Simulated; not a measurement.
**Geometry relaxation, with input and output: CO (part 2 of 2)**

The same run, continued: CO (disordered cell, 12 atoms in the cell); DFT PBE-D3(BJ), scalar-relativistic, plane waves, PAW, no spin polarisation; cutoff 420 eV, 1×1×1 k-mesh, Fermi–Dirac smearing of 0.02 eV. It belongs to a series of runs on one base structure; here: start relaxed.

Geometry of the input (Å; fractional positions):
```
7.0339  0.0000  0.0000
0.0000  7.0339  0.0000
0.0000  0.0000  7.0339
O  0.8507  0.5246  0.4360
C  0.8135  0.6622  0.3558
O  0.0497  -0.0371  0.0780
C  0.1241  0.0846  -0.0020
O  0.3932  0.6744  0.8762
C  0.3341  0.7428  0.7399
O  0.2372  0.4823  0.3404
C  0.3290  0.5262  0.2124
O  0.2491  0.0469  0.5178
C  0.3070  -0.0156  0.3782
O  0.6637  0.6490  0.6866
C  0.7912  0.7101  0.7688
```

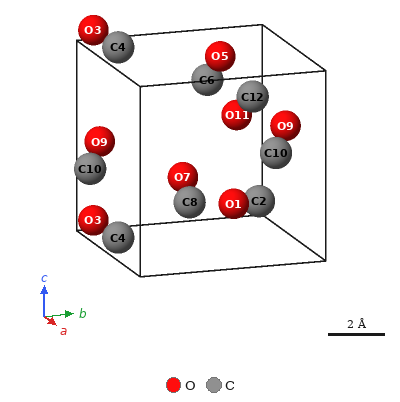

*The geometry at step 9 of the log (spheres-only view of the cell of the calculation, seen slightly off an axis; atoms are numbered from 1 in the order of the input).*

```
SCF converged after 8 iterations
Free energy (F): -4900.270100 eV
Harris-Foulkes:  -4900.270100 eV  (|F-HF|=6.40e-9)
Internal energy: -4900.270100 eV  (E = F + TS)
E sigma→0 (E₀):  -4900.270100 eV
Fermi energy:    -2.163690 eV
--- Per-component energies (eV) ---
  E_band       = -703.739903
  E_kinetic    = 1519.416273
  E_local      = -5487.194191  (includes V_loc(G=0)·N_el)
  E_nonlocal   = 467.213232
  E_hartree    = 1964.905117
  E_xc         = -703.670263
  E_vxc        = -883.473070  (∫ρ·V_xc dr)
  E_paw        = -1539.974452  (= ΣΔE_a)
  E_vpaw       = -249.528363  (= ΣTr[D̂ρ^β])
  E_aug_tail   = 0.014684  (compensation charges beyond the density's cutoff)
  E_ewald      = -1120.417163
  E_disp       = -0.563336  (pairwise vdW)
  E_smearing   = -0.000000  (= −TS)
  E_closure    = -0.000000  (closes the sum)
  Σ components = -4900.270100   (vs F -4900.270100, Δ=0.00e0)
--- Forces (eV/Å), atoms counted from 1 ---
  atom   1  O     -0.05113462     0.27418080     0.03056652
  atom   2  C      0.06809561    -0.26523866    -0.03366266
  atom   3  O      0.07066516     0.06785365    -0.04659437
  atom   4  C     -0.08761151    -0.06348833     0.04051673
  atom   5  O     -0.03376711    -0.02232219    -0.05961089
  atom   6  C      0.02317933     0.02613229     0.06400242
  atom   7  O      0.03941206    -0.00354922    -0.02748904
  atom   8  C     -0.02416292     0.00142496     0.02582228
  atom   9  O      0.00836333    -0.00967858    -0.00222488
  atom  10  C     -0.00171790     0.00782529     0.00742394
  atom  11  O      0.00687129     0.00140483     0.01294731
  atom  12  C     -0.01821497    -0.01452106    -0.01168318
  max |Σ_I F_I| component: 2.38e-5 eV/Å
--- Relaxed structure (17 steps of the walk, 15 accepted, 0 SCFs on fresh bases) ---
  F+E_penalty+E_count = -4900.27010016 eV   max|allowed force component| = 2.742e-1 eV/Å
  atoms:
    - { symbol: O, position: [0.9405220547397835, 0.5409746248379455, 0.2969929885712151] }
    - { symbol: C, position: [0.9137688523846054, 0.6981647708642336, 0.3240665183539557] }
    - { symbol: O, position: [-0.025287295839155406, 0.1038136619017992, 0.025316283398218318] }
    - { symbol: C, position: [0.10299847883852692, 0.19244136535339704, -0.01656841872363051] }
    - { symbol: O, position: [0.23236124277180786, 0.7072656810159216, 0.9295945144449423] }
    - { symbol: C, position: [0.16348184344268588, 0.6384469236955206, 0.8007071704659677] }
    - { symbol: O, position: [0.37863027260521026, 0.44568329934891154, 0.3389532302810967] }
    - { symbol: C, position: [0.4834071105251261, 0.43807164825644074, 0.2163402309250175] }
    - { symbol: O, position: [0.2555558475876133, 0.02104440421726587, 0.5376207201517366] }
    - { symbol: C, position: [0.33366977258969277, -0.03275784136976014, 0.40705256921562777] }
    - { symbol: O, position: [0.6415367719984615, 0.6194789486664106, 0.7003218276092974] }
    - { symbol: C, position: [0.7218767483556413, 0.6777234132119139, 0.8276851653065556] }
```

Trajectory as extended XYZ (Å, eV, eV/Å), 17 frames, from step=1 to step=17:
```
12
Lattice="7.0339 0.0000 0.0000 0.0000 7.0339 0.0000 0.0000 0.0000 7.0339" Properties=species:S:1:pos:R:3:forces:R:3 step=1 energy=-4898.74998
O     5.9839    3.6899    3.0670   -0.0242   1.0982  -1.7311
C     5.7223    4.6576    2.5028    0.5111  -1.5369   0.3537
O     0.3494   -0.2609    0.5486    0.6350   1.3034  -0.9869
C     0.8730    0.5948   -0.0144   -0.8367  -1.2078   0.7545
O     2.7660    4.7437    6.1629   -1.4137   1.0308  -1.4365
C     2.3497    5.2247    5.2045    0.0490  -1.0505   1.9080
O     1.6682    3.3926    2.3943    0.8904   0.3811  -1.2199
C     2.3142    3.7012    1.4940   -0.7904  -0.6486   1.6934
O     1.7524    0.3300    3.6424    0.4913  -0.3171  -1.7442
C     2.1591   -0.1097    2.6603   -0.3794   0.7359   1.6736
O     4.6684    4.5647    4.8292    2.1682   0.7626   1.2843
C     5.5650    4.9948    5.4073   -1.3003  -0.5506  -0.5499
12
Lattice="7.0339 0.0000 0.0000 0.0000 7.0339 0.0000 0.0000 0.0000 7.0339" Properties=species:S:1:pos:R:3:forces:R:3 step=2 energy=-4899.40184
O     6.0444    3.6411    2.8882   -0.0870   0.1802  -0.5701
C     5.7565    4.6199    2.3844    0.0975  -0.3643  -0.0965
O     0.3158   -0.2422    0.5017    0.0398   0.2300  -0.1649
C     0.8499    0.6058   -0.0338   -0.1420  -0.1017   0.0667
O     2.6491    4.7776    6.2144   -0.4907   0.3100  -0.3843
C     2.2086    5.1672    5.2420   -0.2258  -0.3335   0.4611
O     1.6522    3.3639    2.4347    0.3449   0.0799  -0.3266
C     2.3632    3.6510    1.5924   -0.0938  -0.3113   0.6661
O     1.7130    0.4299    3.5822    0.5842  -0.4430  -1.2200
C     2.2287   -0.0911    2.6995   -0.5046   0.6843   1.1982
O     4.7683    4.5732    4.8989    0.5142   0.1052   0.2982
C     5.6219    5.0272    5.4942   -0.0380  -0.0367   0.0731
12
Lattice="7.0339 0.0000 0.0000 0.0000 7.0339 0.0000 0.0000 0.0000 7.0339" Properties=species:S:1:pos:R:3:forces:R:3 step=3 energy=-4899.70470
O     6.0121    3.5986    2.7343   -0.0156  -0.2471  -0.1632
C     5.7248    4.6016    2.2922   -0.0697   0.1476  -0.2347
O     0.3006   -0.1897    0.4946   -0.3330  -0.3894   0.2872
C     0.8343    0.6477   -0.0421    0.2774   0.5417  -0.3254
O     2.5482    4.8292    6.2232   -0.4973   0.2490  -0.5785
C     2.0536    5.0804    5.2279    0.0755  -0.3158   0.6385
O     1.6705    3.3426    2.4531    0.8800   0.2304  -0.7763
C     2.5057    3.5691    1.7031   -0.6335  -0.3451   0.8990
O     1.7057    0.5048    3.5500    0.8372  -0.7648  -1.2686
C     2.2765   -0.0757    2.7367   -0.7662   0.8824   1.3008
O     4.8510    4.5772    4.9639   -0.3633  -0.2837  -0.2594
C     5.6888    5.0378    5.5620    0.6081   0.2944   0.4809
12
Lattice="7.0339 0.0000 0.0000 0.0000 7.0339 0.0000 0.0000 0.0000 7.0339" Properties=species:S:1:pos:R:3:forces:R:3 step=4 energy=-4899.87653
O     6.0435    3.6193    2.6601   -0.0430  -0.0721  -0.1503
C     5.6855    4.5968    2.2079   -0.0039   0.0214  -0.0974
O     0.2621    0.0020    0.5365    0.0085   0.1031  -0.0468
C     0.8200    0.7440   -0.1166   -0.0379   0.0153   0.0292
O     2.4190    4.7708    6.2035   -0.4395   0.1787  -0.5591
C     1.9047    4.9605    5.2045    0.1168  -0.2455   0.6057
O     1.7593    3.3076    2.4247    0.7992   0.1958  -0.6937
C     2.6308    3.5071    1.7107   -0.6137  -0.2833   0.7605
O     1.7643    0.4995    3.5938    0.7774  -0.7309  -1.1319
C     2.3338   -0.0889    2.7874   -0.7235   0.8055   1.1447
O     4.8633    4.6389    4.9862    0.3117   0.1211   0.2689
C     5.6855    4.9658    5.7002   -0.1522  -0.1091  -0.1293
12
Lattice="7.0339 0.0000 0.0000 0.0000 7.0339 0.0000 0.0000 0.0000 7.0339" Properties=species:S:1:pos:R:3:forces:R:3 step=5 energy=-4899.99321
O     6.0823    3.6452    2.5768   -0.0537   0.0412  -0.1357
C     5.6945    4.6305    2.1653    0.0446  -0.0607  -0.0157
O     0.2362    0.1412    0.5404    0.0795   0.1675  -0.1245
C     0.8163    0.8546   -0.1272   -0.1009  -0.0753   0.1082
O     2.2750    4.7123    6.2079   -0.3453   0.1183  -0.4458
C     1.7310    4.8625    5.2187    0.1403  -0.1695   0.4691
O     1.8507    3.2746    2.3920    0.6994   0.1488  -0.5704
C     2.7595    3.4326    1.7173   -0.5657  -0.2021   0.5951
O     1.8141    0.4873    3.6201    0.6439  -0.6357  -0.9282
C     2.3734   -0.1034    2.8118   -0.6017   0.6593   0.9509
O     4.8529    4.6477    5.0279    0.3765   0.1493   0.3395
C     5.6859    4.9383    5.7479   -0.3170  -0.1409  -0.2421
12
Lattice="7.0339 0.0000 0.0000 0.0000 7.0339 0.0000 0.0000 0.0000 7.0339" Properties=species:S:1:pos:R:3:forces:R:3 step=6 energy=-4900.07680
O     6.1623    3.6819    2.5147   -0.0768   0.1904  -0.1439
C     5.7727    4.6859    2.1485    0.0952  -0.1939   0.0656
O     0.2130    0.2706    0.5222    0.0511   0.1119  -0.0839
C     0.8119    0.9609   -0.1520   -0.0660  -0.0371   0.0708
O     2.1059    4.6658    6.2259   -0.1794   0.0592  -0.2114
C     1.5510    4.7780    5.2400    0.0791  -0.1062   0.2265
O     1.9769    3.2483    2.3495    0.5277   0.0861  -0.3961
C     2.9130    3.3558    1.7066   -0.4363  -0.1133   0.3936
O     1.8308    0.4591    3.6394    0.3740  -0.3880  -0.5370
C     2.3782   -0.1428    2.8383   -0.3462   0.3873   0.5557
O     4.8150    4.6255    5.0740    0.1905   0.0918   0.1813
C     5.6411    4.9343    5.7919   -0.2129  -0.0881  -0.1214
12
Lattice="7.0339 0.0000 0.0000 0.0000 7.0339 0.0000 0.0000 0.0000 7.0339" Properties=species:S:1:pos:R:3:forces:R:3 step=7 energy=-4900.13472
O     6.2790    3.7107    2.4627   -0.0917   0.2842  -0.1347
C     5.8964    4.7383    2.1574    0.1212  -0.2802   0.1105
O     0.1693    0.3920    0.4818    0.0018   0.0466  -0.0279
C     0.8031    1.0594   -0.1821   -0.0153   0.0143   0.0171
O     1.9603    4.6672    6.2805   -0.1258   0.0320  -0.1661
C     1.4138    4.6948    5.2842    0.0790  -0.0645   0.1891
O     2.1264    3.2359    2.2857    0.3991   0.0273  -0.2523
C     3.0867    3.2622    1.6739   -0.3400  -0.0397   0.2419
O     1.8134    0.4337    3.6454    0.1298  -0.1532  -0.1882
C     2.3424   -0.1893    2.8543   -0.1152   0.1385   0.2008
O     4.7521    4.5965    5.0959    0.1092   0.0639   0.1234
C     5.5290    4.9219    5.8592   -0.1519  -0.0696  -0.1142
12
Lattice="7.0339 0.0000 0.0000 0.0000 7.0339 0.0000 0.0000 0.0000 7.0339" Properties=species:S:1:pos:R:3:forces:R:3 step=8 energy=-4900.15091
O     6.3974    3.7221    2.3786   -0.5236   1.4830  -0.2506
C     6.0087    4.7932    2.2236    0.5606  -1.4724   0.2258
O     0.1104    0.5076    0.4137    0.1146   0.1460  -0.1205
C     0.7974    1.1884   -0.1830   -0.1279  -0.1148   0.1102
O     1.8424    4.7184    6.3466   -0.8989  -0.2424  -1.6247
C     1.2986    4.5500    5.3443    0.8853   0.2434   1.6550
O     2.2757    3.2293    2.2521    0.4030  -0.0124  -0.2315
C     3.2297    3.1860    1.6316   -0.3627   0.0070   0.2245
O     1.7796    0.3942    3.6417   -0.0284   0.0030   0.0445
C     2.3484   -0.2259    2.8804    0.0254  -0.0295  -0.0305
O     4.6634    4.5547    5.0992    0.0560   0.0319   0.0504
C     5.4201    4.9055    5.8703   -0.1032  -0.0428  -0.0529
12
Lattice="7.0339 0.0000 0.0000 0.0000 7.0339 0.0000 0.0000 0.0000 7.0339" Properties=species:S:1:pos:R:3:forces:R:3 step=9 energy=-4900.22146
O     6.5149    3.7223    2.2666    0.0224  -0.0230  -0.0285
C     6.1623    4.7981    2.1861    0.0239   0.0428   0.0234
O     0.0119    0.6353    0.3290    0.0467   0.0679  -0.0574
C     0.7635    1.3180   -0.1792   -0.0594  -0.0567   0.0531
O     1.7866    4.8279    6.4755   -0.1235  -0.0170  -0.1532
C     1.2714    4.5177    5.5106    0.0620   0.0325   0.1739
O     2.4520    3.1884    2.3064    0.1833  -0.0160  -0.1044
C     3.3397    3.1374    1.5982   -0.1595  -0.0016   0.1096
O     1.7783    0.2689    3.7050    0.0605  -0.0845  -0.0906
C     2.3272   -0.2798    2.8750   -0.0661   0.0746   0.0912
O     4.5365    4.5093    5.0026   -0.0065  -0.0200  -0.0569
C     5.2274    4.8799    5.8231    0.0175   0.0013   0.0396
12
Lattice="7.0339 0.0000 0.0000 0.0000 7.0339 0.0000 0.0000 0.0000 7.0339" Properties=species:S:1:pos:R:3:forces:R:3 step=10 energy=-4900.22147
O     6.5149    3.7223    2.2666    0.0224  -0.0232  -0.0285
C     6.1623    4.7981    2.1861    0.0235   0.0429   0.0235
O     0.0119    0.6353    0.3290    0.0466   0.0678  -0.0572
C     0.7635    1.3180   -0.1792   -0.0596  -0.0569   0.0530
O     1.7866    4.8279    6.4755   -0.1234  -0.0171  -0.1527
C     1.2714    4.5177    5.5106    0.0620   0.0327   0.1728
O     2.4520    3.1884    2.3064    0.1830  -0.0161  -0.1044
C     3.3397    3.1374    1.5982   -0.1598  -0.0017   0.1100
O     1.7783    0.2689    3.7050    0.0603  -0.0842  -0.0905
C     2.3272   -0.2798    2.8750   -0.0662   0.0746   0.0915
O     4.5365    4.5093    5.0026   -0.0071  -0.0202  -0.0574
C     5.2274    4.8799    5.8231    0.0182   0.0014   0.0399
12
Lattice="7.0339 0.0000 0.0000 0.0000 7.0339 0.0000 0.0000 0.0000 7.0339" Properties=species:S:1:pos:R:3:forces:R:3 step=11 energy=-4900.17533 accepted=F
O     6.6373    3.7515    2.1774   -0.0766   0.2324  -0.0209
C     6.3298    4.8461    2.2083    0.0939  -0.2157   0.0128
O    -0.1061    0.7262    0.2243    1.7503   1.3236  -0.7106
C     0.7791    1.3847   -0.1225   -1.7719  -1.3279   0.6969
O     1.6561    4.9206    6.5511   -0.2327  -0.1770  -0.4483
C     1.1678    4.4996    5.6106    0.2169   0.1907   0.4590
O     2.6158    3.1301    2.3968    1.3506  -0.0867  -1.4763
C     3.3849    3.0819    1.5377   -1.3174   0.0827   1.4798
O     1.7675    0.1329    3.7748    1.0662  -0.7622  -1.8719
C     2.3072   -0.2467    2.8245   -1.0637   0.7568   1.8787
O     4.5366    4.4619    4.8920    0.6925   0.4693   1.1840
C     5.0956    4.8345    5.8241   -0.7081  -0.4858  -1.1834
12
Lattice="7.0339 0.0000 0.0000 0.0000 7.0339 0.0000 0.0000 0.0000 7.0339" Properties=species:S:1:pos:R:3:forces:R:3 step=12 energy=-4900.23486
O     6.5688    3.7383    2.2181   -0.0484   0.1556  -0.0323
C     6.2439    4.8275    2.2164    0.0799  -0.1383   0.0174
O    -0.0409    0.6692    0.2837    0.4150   0.3653  -0.2483
C     0.7739    1.3374   -0.1514   -0.4329  -0.3578   0.2396
O     1.7112    4.8766    6.5057   -0.1002  -0.0392  -0.1691
C     1.2185    4.5087    5.5490    0.0730   0.0518   0.1874
O     2.5263    3.1611    2.3559    0.5777  -0.0362  -0.5209
C     3.3456    3.1143    1.5616   -0.5420   0.0275   0.5262
O     1.7703    0.2058    3.7361    0.3201  -0.2907  -0.5149
C     2.3194   -0.2583    2.8499   -0.3227   0.2815   0.5184
O     4.5565    4.4897    4.9456    0.2276   0.1331   0.3288
C     5.1782    4.8532    5.8284   -0.2470  -0.1526  -0.3323
12
Lattice="7.0339 0.0000 0.0000 0.0000 7.0339 0.0000 0.0000 0.0000 7.0339" Properties=species:S:1:pos:R:3:forces:R:3 step=13 energy=-4900.25421
O     6.6002    3.7760    2.1539   -0.0409   0.1490  -0.0143
C     6.3292    4.8769    2.2330    0.0649  -0.1374   0.0076
O    -0.0856    0.6930    0.2484    0.1815   0.1676  -0.1155
C     0.7536    1.3477   -0.1514   -0.1980  -0.1597   0.1090
O     1.6786    4.9153    6.5414   -0.0531  -0.0139  -0.0836
C     1.1800    4.5081    5.6049    0.0367   0.0232   0.0866
O     2.5782    3.1464    2.3528    0.2459  -0.0171  -0.2097
C     3.3804    3.1094    1.5466   -0.2202   0.0051   0.2179
O     1.7712    0.1761    3.7563    0.1337  -0.1214  -0.2132
C     2.3175   -0.2675    2.8626   -0.1317   0.1198   0.2159
O     4.5322    4.4405    4.9288    0.0827   0.0455   0.1238
C     5.1363    4.8015    5.8217   -0.1025  -0.0611  -0.1247
12
Lattice="7.0339 0.0000 0.0000 0.0000 7.0339 0.0000 0.0000 0.0000 7.0339" Properties=species:S:1:pos:R:3:forces:R:3 step=14 energy=-4900.25422
O     6.6002    3.7760    2.1539   -0.0409   0.1496  -0.0140
C     6.3292    4.8769    2.2330    0.0650  -0.1371   0.0075
O    -0.0856    0.6930    0.2484    0.1810   0.1673  -0.1153
C     0.7536    1.3477   -0.1514   -0.1981  -0.1597   0.1092
O     1.6786    4.9153    6.5414   -0.0531  -0.0139  -0.0834
C     1.1800    4.5081    5.6049    0.0365   0.0232   0.0866
O     2.5782    3.1464    2.3528    0.2466  -0.0172  -0.2104
C     3.3804    3.1094    1.5466   -0.2201   0.0051   0.2178
O     1.7712    0.1761    3.7563    0.1342  -0.1217  -0.2139
C     2.3175   -0.2675    2.8626   -0.1318   0.1197   0.2159
O     4.5322    4.4405    4.9288    0.0831   0.0456   0.1245
C     5.1363    4.8015    5.8217   -0.1025  -0.0611  -0.1245
12
Lattice="7.0339 0.0000 0.0000 0.0000 7.0339 0.0000 0.0000 0.0000 7.0339" Properties=species:S:1:pos:R:3:forces:R:3 step=15 energy=-4900.24474 accepted=F
O     6.5934    3.7968    2.0573   -0.2849   2.1227   0.4713
C     6.4431    4.9143    2.3113    0.3043  -2.1145  -0.4778
O    -0.1476    0.7236    0.1983    0.2997   0.2315  -0.1343
C     0.7424    1.3540   -0.1278   -0.3180  -0.2293   0.1287
O     1.6360    4.9698    6.5386   -0.0845  -0.0786  -0.1681
C     1.1635    4.4900    5.6220    0.0720   0.0812   0.1743
O     2.6358    3.1279    2.3779    0.0638  -0.0046  -0.0418
C     3.4033    3.0775    1.5420   -0.0525   0.0008   0.0393
O     1.7783    0.1562    3.7709    0.0459  -0.0349  -0.0583
C     2.3296   -0.2502    2.8648   -0.0352   0.0372   0.0651
O     4.5119    4.3962    4.9169    0.0241   0.0093   0.0448
C     5.0822    4.7673    5.8267   -0.0348  -0.0207  -0.0432
12
Lattice="7.0339 0.0000 0.0000 0.0000 7.0339 0.0000 0.0000 0.0000 7.0339" Properties=species:S:1:pos:R:3:forces:R:3 step=16 energy=-4900.26159
O     6.5931    3.7847    2.1067   -0.1187   0.6271   0.0742
C     6.3854    4.8944    2.2710    0.1436  -0.6162  -0.0812
O    -0.1186    0.7098    0.2193    0.1013   0.0968  -0.0683
C     0.7523    1.3476   -0.1347   -0.1195  -0.0916   0.0616
O     1.6581    4.9471    6.5369   -0.0680  -0.0457  -0.1214
C     1.1730    4.4936    5.6142    0.0522   0.0515   0.1273
O     2.6130    3.1357    2.3700    0.0400  -0.0045  -0.0128
C     3.3875    3.0961    1.5405   -0.0221  -0.0025   0.0153
O     1.7737    0.1617    3.7639    0.0119  -0.0163  -0.0094
C     2.3230   -0.2545    2.8618   -0.0061   0.0155   0.0139
O     4.5233    4.4220    4.9232   -0.0084  -0.0099  -0.0077
C     5.1080    4.7852    5.8262   -0.0061  -0.0040   0.0085
12
Lattice="7.0339 0.0000 0.0000 0.0000 7.0339 0.0000 0.0000 0.0000 7.0339" Properties=species:S:1:pos:R:3:forces:R:3 step=17 energy=-4900.27010
O     6.6155    3.8051    2.0890   -0.0511   0.2742   0.0306
C     6.4273    4.9108    2.2794    0.0681  -0.2652  -0.0337
O    -0.1779    0.7302    0.1781    0.0707   0.0679  -0.0466
C     0.7245    1.3536   -0.1165   -0.0876  -0.0635   0.0405
O     1.6344    4.9748    6.5386   -0.0338  -0.0223  -0.0596
C     1.1499    4.4907    5.6321    0.0232   0.0261   0.0640
O     2.6632    3.1349    2.3841    0.0394  -0.0035  -0.0275
C     3.4002    3.0813    1.5217   -0.0242   0.0014   0.0258
O     1.7975    0.1480    3.7815    0.0084  -0.0097  -0.0022
C     2.3470   -0.2304    2.8631   -0.0017   0.0078   0.0074
O     4.5125    4.3573    4.9260    0.0069   0.0014   0.0129
C     5.0776    4.7670    5.8218   -0.0182  -0.0145  -0.0117
```

Summary:

| quantity | value |
| --- | --- |
| outcome | converged |
| electrons treated | 60 |
| free energy | −4900.2701 eV |
| Fermi energy | −2.164 eV |
| final volume | 348.00 Å³ |
| largest force (length of the vector) at the end | 0.281 eV/Å |
| hardware | 1 thread of Arm Neoverse V1, 24 GiB of memory available, shared host |
| wall time | 28 s |
| peak memory | 0.36 GiB |

Notes:

The k-point mesh may be coarse for a cell of this size, so the results may not be converged.
